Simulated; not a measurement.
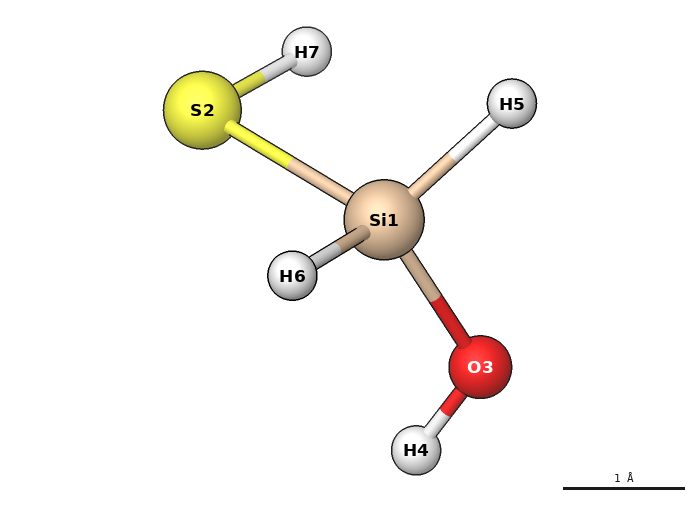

Atoms carry their numbers in the input. Computed geometry: PBE0-D4/def2-TZVP optimisation.

List the bonds and their lengths.

| bond | length (Å) |
| --- | --- |
| Si1–S2 | 2.133 |
| Si1–O3 | 1.642 |
| Si1–H5 | 1.478 |
| Si1–H6 | 1.484 |
| S2–H7 | 1.344 |
| O3–H4 | 0.959 |

The PBE0-D4/def2-TZVP run behind this (7 atoms in its input) took 35 s on 2 threads of Arm Neoverse V1. The host was shared, and the program was a development build.
